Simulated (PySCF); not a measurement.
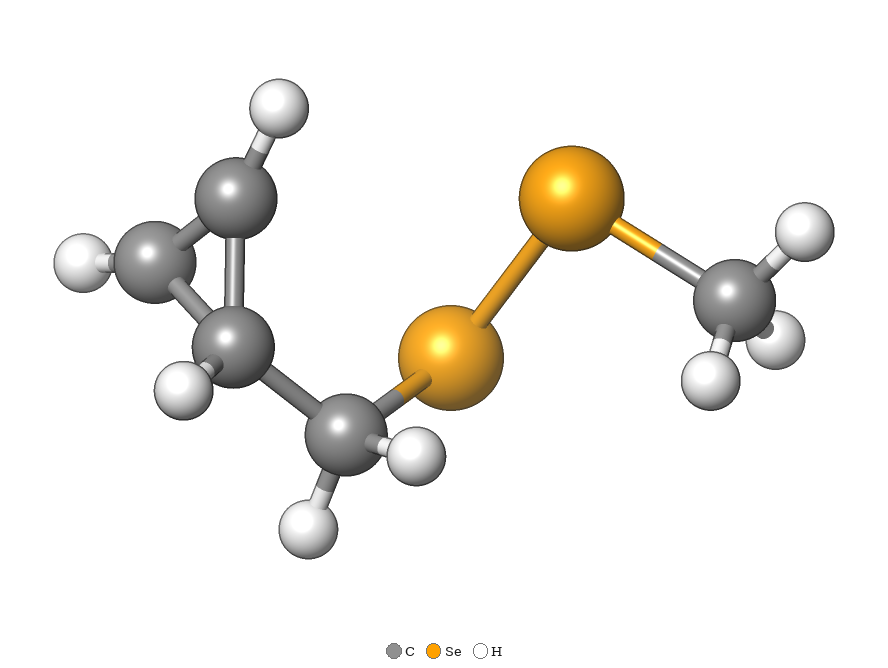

The computed structure is the end point of a GFN2-xTB optimisation. No frequency run is at hand to confirm it as a minimum. Properties computed with B3LYP/pcJ-1 (pcSseg-1 on Se), gas phase (PySCF 2.14.0).

What is the HOMO–LUMO gap?

5.13 eV.

What is the dipole moment?

1.26 D.

What is the HOMO energy (Kohn–Sham orbital)?

−6.07 eV.

The geometry is semi-empirical. Around Se such bond lengths and angles can be off by a tenth of an ångström or more and by several degrees, and values that hang on the shape move with them.

Cost: the PySCF run behind this (15 atoms in its input) took 3.2 min (wall time) on one thread (processor not recorded).
